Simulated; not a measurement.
BHBrF3: several calculations on one system

**1. Relaxation**

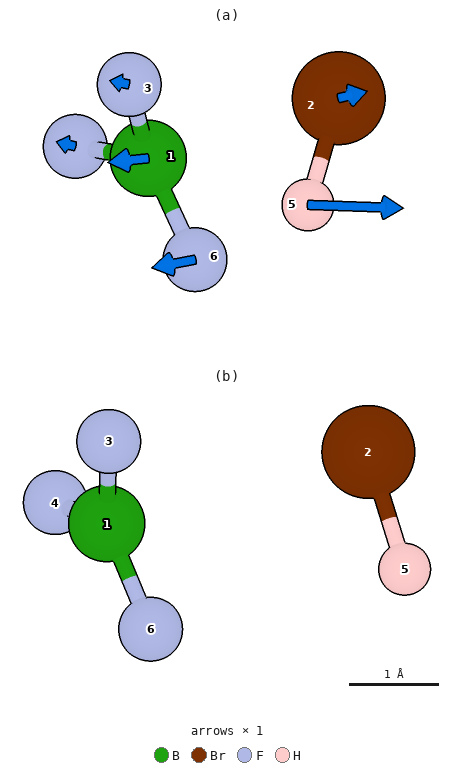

The structure of BHBrF₃ (started from a transition state, displaced along its imaginary mode) before (top) and after (bottom) a relaxation, at one scale. The blue arrows give the displacements, at their true length.

Style: ball-and-stick. Shown at a tilt.

All numbers below come from RKS PBE0-D4/def2-TZVP. Set-up: force threshold 0.005 eV/Å; at most 200 steps.

**What changed between the two?**

Over 18 accepted moves (19 points after the start) the energy falls by 1.114 eV. The largest force component goes from 5 to 0.0022 eV/Å. The line search rejected the trial step at point 10 of the run, counted from 0. The largest move after the best rigid fit is that of H5, 1.13 Å. By element the largest moves are H 1.13 Å, F 0.54 Å, B 0.49 Å, Br 0.37 Å. Among the contacts that change: B1–Br2 2.408 → 3.260 Å, Br2–F6 2.665 → 3.453 Å, Br2–H5 1.349 → 1.422 Å, B1–F3 1.351 → 1.312 Å. Bond angles that change, for instance: F3–B1–F4 116.6° → 120.1°.

**2. Relaxation**

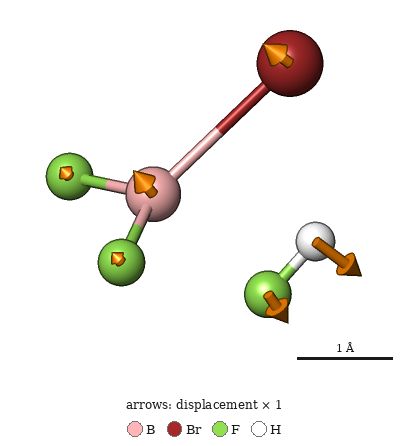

A relaxation of BHBrF3 (started from a transition state, displaced along its imaginary mode). The starting structure is drawn; orange arrows show the displacements, at their true length. The two geometries are superimposed by the best rigid fit.

A ball-and-stick model, seen at a tilt.

Method: RKS PBE0-D4/def2-TZVP.

The input:
```yaml
crystal:
  periodic: [false, false, false]
  atoms:
    - {symbol: B, position_ang: [-0.553293, -0.136814, -0.016781]}
    - {symbol: Br, position_ang: [0.314836, 0.137212, 1.769124]}
    - {symbol: F, position_ang: [-0.766693, -1.382859, -0.411184]}
    - {symbol: F, position_ang: [-1.314086, 0.840211, -0.486191]}
    - {symbol: H, position_ang: [1.295798, 0.316468, -0.077693]}
    - {symbol: F, position_ang: [1.023438, 0.225782, -0.777274]}
basis:
  gaussian: {orbitals: def2-TZVP}
hamiltonian: {xc: pbe0, dispersion: d4}
relax: {f_tol: 0.005, max_steps: 200}
```

Run as
```bash
dft run in.yaml --threads 4 --pin off --events-out ev --progress --plain --max-ram 9574MiB
```

Atoms of which element are displaced furthest, and by how much?

Answer. Hydrogen: up to 0.68 Å, against 0.43 Å for fluorine.

What happened in the run?

Answer. Over 12 accepted moves (14 points after the start) the energy falls by 178.6 kJ/mol. The largest force component goes from 19 to 0.00044 eV/Å. The line search rejected the trial steps at points 10, 11 of the run, counted from 0. The atom that moves furthest after the best rigid fit is H5 (0.68 Å). Largest moves by element: H 0.68 Å, F 0.43 Å, Br 0.40 Å, B 0.37 Å. Among the contacts that change: Br2–H5 2.099 → 3.007 Å, B1–F6 1.788 → 2.579 Å, Br2–F6 2.645 → 3.279 Å, H5–F6 0.756 → 0.923 Å. Among the angles between lasting bonds that change: Br2–B1–F3 117.6° → 119.7°.

**3. Reaction**

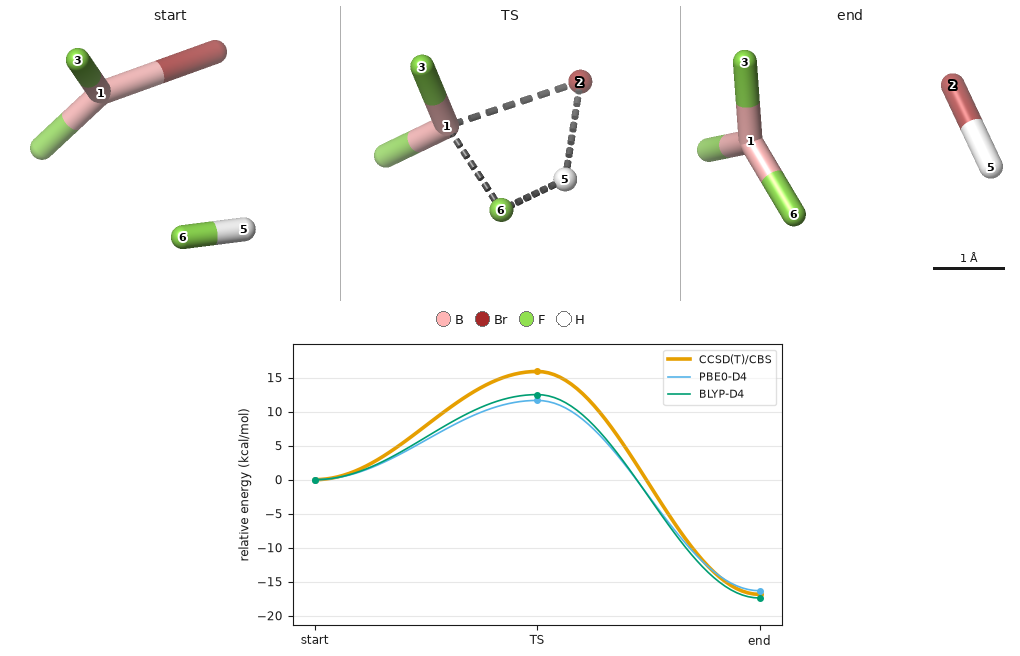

A reaction step of BHBrF3, with its energy diagram. Style: stick. Shown at a tilt. Dashed sticks mark bonds that form or break.

Stationary points at PBE0-D4/def2-TZVP, single-point energies with CCSD(T)/CBS, PBE0-D4, BLYP-D4 (def2-TZVPP where no basis is named). The energies are electronic, without zero-point or thermal terms, and both ends are the minima reached downhill from the saddle, with any fragments still in contact. CCSD(T)/CBS stands for a frozen-core estimate: MP2 correlation extrapolated from def2-TZVPP and def2-QZVPP, CCSD(T) minus MP2 from the smaller set.

**What happens, and what does it cost?**

Counted by bonded pieces, the start holds BBrF₂ + HF and the end holds BF₃ + HBr. From the start over the saddle to the end, bonds form: B–F (2.58 → 1.53 → 1.31 Å), Br–H (3.01 → 1.72 → 1.42 Å). Bonds break: B–Br (1.92 → 2.21 → 3.26 Å), F–H (0.92 → 1.14 → 3.13 Å). The saddle has one imaginary mode, 816i cm⁻¹. With CCSD(T)/CBS the barrier is 15.9 kcal/mol from the start and 32.8 kcal/mol from the end, and the end lies 16.9 kcal/mol below the start.

```
      level  barrier from the start (kcal/mol)  barrier from the end (kcal/mol)  the end less the start (kcal/mol)
CCSD(T)/CBS                               15.9                             32.8                              −16.9
    PBE0-D4                               11.6                             28.0                              −16.3
    BLYP-D4                               12.5                             29.9                              −17.4
```

Against CCSD(T)/CBS, BLYP-D4 comes closest on the barrier from the start (−3.4 kcal/mol) and PBE0-D4 misses most (−4.3 kcal/mol).

Limits of the set-up: the start holds two separate molecules, 2.6 Å apart at their closest, whose relative position is a soft coordinate.

**4. Path**

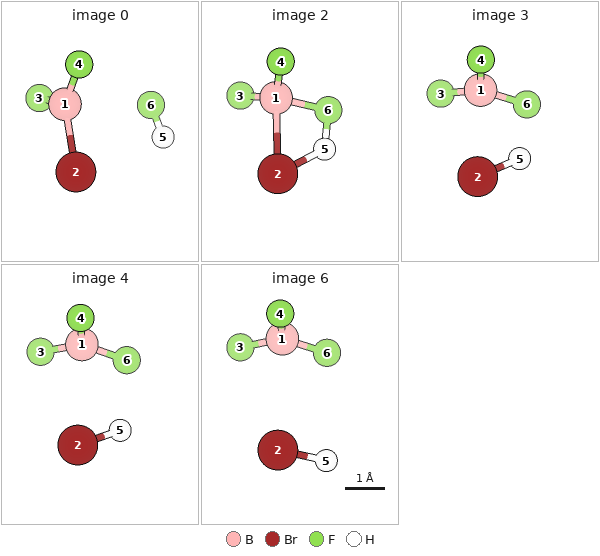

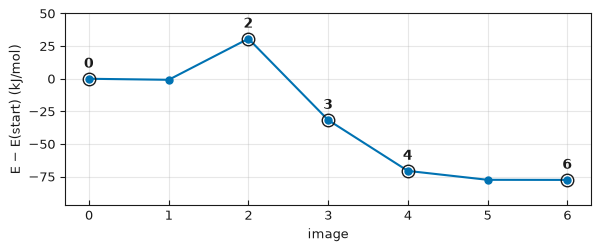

NEB run on BHBrF3, made up at the start of BBrF₂ and HF. Images are numbered from 0 (start) to 6 (end). The picture is a ball-and-stick view, seen at a tilt.

Method: RKS PBE0-D4/def2-SVP.

Input
```yaml
crystal:
  periodic: [false, false, false]
  atoms:
    - {symbol: B, position_ang: [-0.857287, -0.204714, 0.189213]}
    - {symbol: Br, position_ang: [-0.048335, 0.052622, 1.912388]}
    - {symbol: F, position_ang: [-0.910150, -1.403010, -0.328816]}
    - {symbol: F, position_ang: [-1.451808, 0.796709, -0.403034]}
    - {symbol: H, position_ang: [1.915209, 0.460534, -0.328038]}
    - {symbol: F, position_ang: [1.352370, 0.297860, -1.041712]}
basis:
  gaussian: {orbitals: def2-SVP}
hamiltonian: {xc: pbe0, dispersion: d4}
neb:
  images: 5
  climbing: true
  max_iterations: 40
  initial_path: idpp
  final_atoms:
    - {symbol: B, position_ang: [-0.685764, -0.196669, -0.824183]}
    - {symbol: Br, position_ang: [0.787799, 0.263069, 2.047527]}
    - {symbol: F, position_ang: [-1.004777, -1.436854, -0.540345]}
    - {symbol: F, position_ang: [-1.548016, 0.769284, -0.614778]}
    - {symbol: H, position_ang: [1.977781, 0.531450, 1.317341]}
    - {symbol: F, position_ang: [0.472977, 0.069719, -1.385562]}
```

Launched with:
```bash
dft run in.yaml --threads 4 --pin off --events-out ev --progress --plain --max-ram 9574MiB
```

Q: What happens along the path, and what is the barrier?

A: Breaking: B1–Br2 (1.92 → 2.19 at the top → 3.26 Å), H5–F6 (0.92 → 1.16 at the top → 3.13 Å). Forming: B1–F6 (2.58 → 1.53 at the top → 1.31 Å), Br2–H5 (3.01 → 1.71 at the top → 1.42 Å). The highest point, image 2, lies 30.7 kJ/mol above the start and 108.2 kJ/mol above the end; the end is at −77.5 kJ/mol relative to the start. The band converged in 16 iterations. The largest component of the band force went from 4.6 to 0.045 eV/Å. The climbing image converged on the top of the path. The largest force component is 0.17 eV/Å at the start and 0.05 eV/Å at the end; unless such forces sit on atoms held in place, that end is no minimum, and the barrier measured from it can be far off.

Limits of the set-up: the start holds two separate molecules, 2.6 Å apart at their closest, whose relative position is a soft coordinate.

The run took 2.3 min on 4 threads of Arm Neoverse V1, with other jobs on the host.
